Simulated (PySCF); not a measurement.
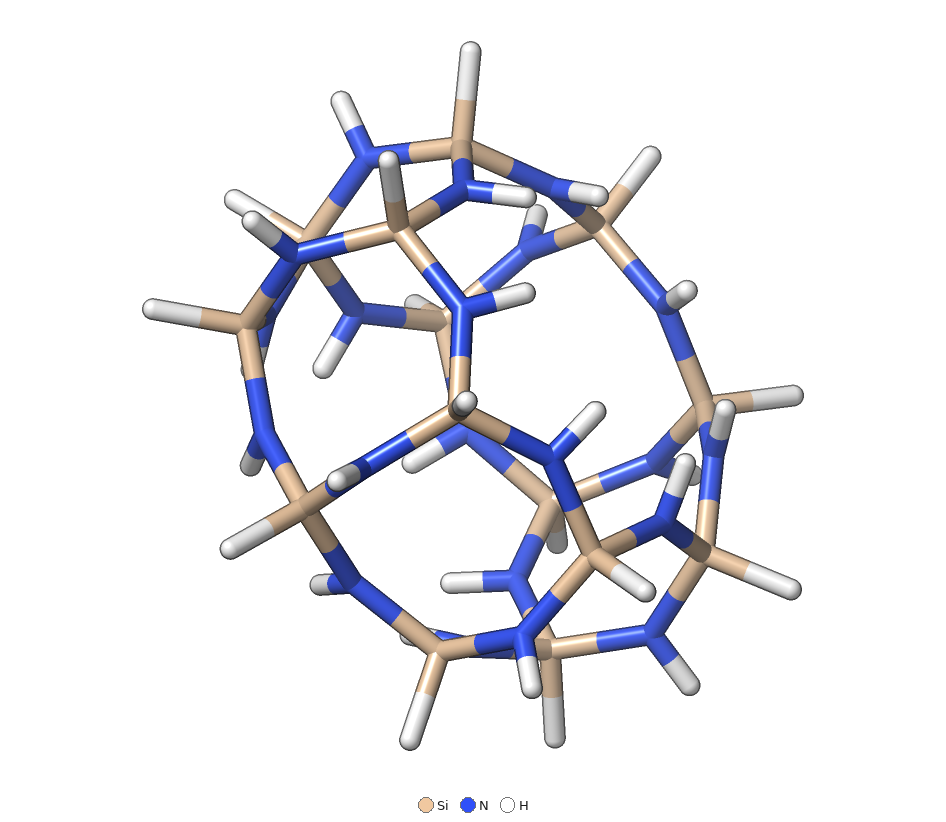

Computed geometry: GFN2-xTB optimisation. No frequency run is at hand to confirm it as a minimum. Properties computed with CAM-B3LYP/6-31G*, gas phase (PySCF 2.14.0). Excitations: vertical, Tamm–Dancoff approximation.

### Give the mean static polarisability at this level.

367.4 bohr³.

### What is the HOMO energy (Kohn–Sham orbital)?

−8.15 eV.

### Give the lowest vertical singlet excitation at this level.

6.51 eV.

### What is the HOMO–LUMO gap?

9.50 eV.

The geometry is semi-empirical. Around Si such bond lengths and angles can be off by a tenth of an ångström or more and by several degrees, and values that hang on the shape move with them.

Cost: the PySCF run behind this (70 atoms in its input) took 3.3 min (wall time) on 8 threads of Intel Xeon Platinum 8488C, with a peak memory of 5.7 GiB. The host was shared with other jobs.
